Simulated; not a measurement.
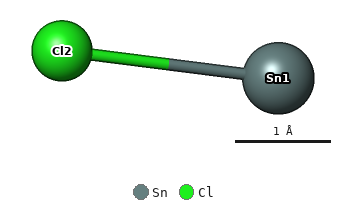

Figure 1. The input geometry (ball-and-stick view, seen at a tilt; atoms are numbered from 1 in the order of the input). Sticks mark near contacts. Bond lengths as drawn: Cl–Sn 2.36 Å.

# Run report: SnCl, geometry relaxation

The run: geometry relaxation of SnCl, multiplicity 2. Method and program: PBE0/def2-SVP, UKS, core potentials def2-SVP.

Figures and captions count atoms from 1; the log counts them from 0 in places.

Input:
```yaml
crystal:
  periodic: [false, false, false]
  atoms:
    - symbol: Sn
      position_ang: [-0.796900, 0.518900, -0.376600]
    - symbol: Cl
      position_ang: [-0.368200, -1.804500, -0.392600]
basis:
  gaussian: {orbitals: def2-SVP}
hamiltonian: {xc: pbe0}
total_charge: 0
relax: {}
magnetization: {spin_polarized: true, initial_magnetization: 1}
```

Command:
```bash
dft run molecule.yaml --threads 1 --pin off --max-ram 3480MiB --events-out events.jsonl --progress --plain --runs-dir runs
```

Log:
```
The last accepted step is kept in runs//last_step.txt (removed where the run ends without a failure and the disk answers)
Functional definition: PBE0
  name "PBE0"
  parameter a = 0.25
  parameter kappa = 0.804
  parameter beta = 0.06672455060314922
  exchange = (1 - a)*pbe_x(kappa = kappa, mu = beta*pi^2/3) + a*exact_x
  correlation = pbe_c(beta = beta)
546 factors; integrals over basis functions are off by at most 3.6e-4 eV
mean field evaluation 1: about -18346.2322 eV, gradient 9.4e0 eV
mean field evaluation 2: about -18345.2768 eV, gradient 1.6e1 eV
mean field evaluation 4: about -18346.8363 eV, gradient 2.8e-1 eV
mean field evaluation 8: about -18346.8387 eV, gradient 4.8e-3 eV
mean field evaluation 16: about -18346.8401 eV, gradient 1.0e-1 eV
mean field -18346.83872362 eV, -674.2338871591 hartree, gradient 7.3e-5 eV, S^2 0.753218; 1 other end points of the search recorded, 0 dependent functions left out
the calculation of the forces begins
reference -18346.83874403 eV, -674.2338879091 hartree; 20, 19 occupied and 24, 25 virtual orbitals, 546 factors
relax step   1: F+E_penalty+E_count = -18346.83872362 eV  Δ(F+E_penalty+E_count) = +0.000e0 eV  max|allowed force component| = 4.196e-1 eV/Å  Δτ_max = 0.0000 Å  (45 SCF iters, accepted)
these checks for a lower state are left out or cut short: starts, cluster_reference, orbital_swaps, neighbouring_geometries, increment
546 factors; integrals over basis functions are off by at most 3.7e-4 eV
mean field evaluation 32: about -18346.8448 eV, gradient 1.9e-5 eV
mean field -18346.84482859 eV, -674.2341115125 hartree, gradient 1.9e-5 eV, S^2 0.753250; 0 other end points of the search recorded, 0 dependent functions left out
the calculation of the forces begins
reference -18346.84484910 eV, -674.2341122662 hartree; 20, 19 occupied and 24, 25 virtual orbitals, 546 factors
relax step   2: F+E_penalty+E_count = -18346.84482859 eV  Δ(F+E_penalty+E_count) = -6.105e-3 eV  max|allowed force component| = 1.071e-1 eV/Å  Δτ_max = 0.0201 Å  (29 SCF iters, accepted)
these checks for a lower state are left out or cut short: starts, cluster_reference, orbital_swaps, neighbouring_geometries, increment
546 factors; integrals over basis functions are off by at most 3.7e-4 eV
mean field -18346.84530705 eV, -674.2341290959 hartree, gradient 2.1e-5 eV, S^2 0.753242; 0 other end points of the search recorded, 0 dependent functions left out
the calculation of the forces begins
reference -18346.84532755 eV, -674.2341298490 hartree; 20, 19 occupied and 24, 25 virtual orbitals, 546 factors
relax step   3: F+E_penalty+E_count = -18346.84530705 eV  Δ(F+E_penalty+E_count) = -4.785e-4 eV  max|allowed force component| = 1.828e-3 eV/Å  Δτ_max = 0.0044 Å  (30 SCF iters, accepted)
546 factors; integrals over basis functions are off by at most 3.7e-4 eV
mean field evaluation 64: about -18346.7583 eV, gradient 2.5e0 eV
```

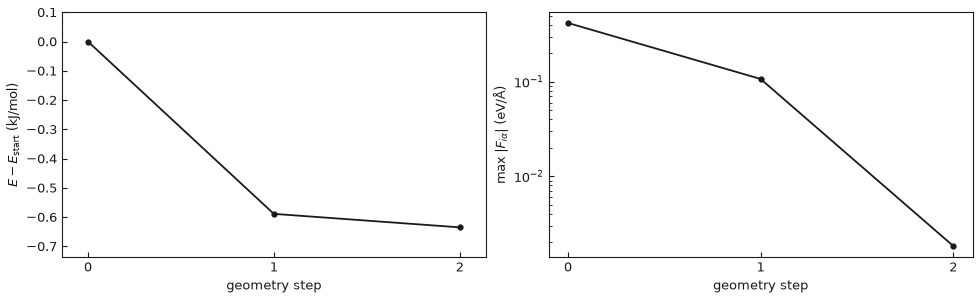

Figure 2. Progress of the relaxation, step by step (the first geometry is step 0 here and step 1 in the log).

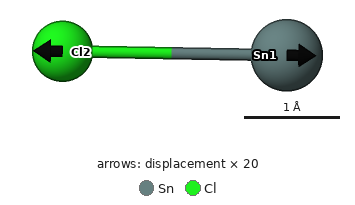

Figure 3. The starting structure with the displacements as black arrows, magnified 20 times (ball-and-stick view, seen at a tilt). The two geometries are laid on each other by the best rigid fit. The largest moves after the best rigid fit, 0.016 Å, are those of Sn1 and Cl2. Largest moves by element: Sn 0.016 Å, Cl 0.016 Å. Among the contacts that change: Sn1–Cl2 2.363 → 2.394 Å. Over 2 geometry steps the energy falls by 0.64 kJ/mol. Largest force component: 0.42 eV/Å at the start, 0.0018 eV/Å at the end. (Atoms are counted from 1 in the order of the input.)

```
mean field -18346.84530705 eV, -674.2341290959 hartree, gradient 2.1e-5 eV, S^2 0.753242; 2 other end points of the search recorded, 0 dependent functions left out
the calculation of the forces begins
reference -18346.84532755 eV, -674.2341298490 hartree; 20, 19 occupied and 24, 25 virtual orbitals, 546 factors
Total energy: -18346.84532755 eV, -674.2341298490 hartree
Atom 0 at    -0.799747     0.534328    -0.376494 Å, force    -0.000337     0.001828     0.000013 eV/Å
Atom 1 at    -0.365353    -1.819928    -0.392706 Å, force     0.000337    -0.001828    -0.000013 eV/Å
Dipole moment:    -0.100462     0.544469     0.003749 e Å
```

Trajectory as extended XYZ (Å, eV, eV/Å), 3 frames, from step=1 to step=3:
```
2
Properties=species:S:1:pos:R:3:forces:R:3 step=1 energy=-18346.83872
Sn   -0.7969    0.5189   -0.3766   -0.0774   0.4196   0.0029
Cl   -0.3682   -1.8045   -0.3926    0.0774  -0.4196  -0.0029
2
Properties=species:S:1:pos:R:3:forces:R:3 step=2 energy=-18346.84483
Sn   -0.8006    0.5387   -0.3765    0.0198  -0.1071  -0.0007
Cl   -0.3645   -1.8243   -0.3927   -0.0198   0.1071   0.0007
2
Properties=species:S:1:pos:R:3:forces:R:3 step=3 energy=-18346.84531
Sn   -0.7997    0.5343   -0.3765   -0.0003   0.0018   0.0000
Cl   -0.3654   -1.8199   -0.3927    0.0003  -0.0018   0.0000
```

Results in brief:

```csv
quantity,value
outcome,converged
total energy,−674.234130 hartree
basis functions,44
largest force,0.002 eV/Å
⟨S²⟩,0.753
SCF solution under orbital rotations,stable
dipole moment,2.66 D
hardware,"1 thread of Arm Neoverse V1, 24 GiB of memory available, shared host"
wall time,8.1 s
peak memory,0.12 GiB
```
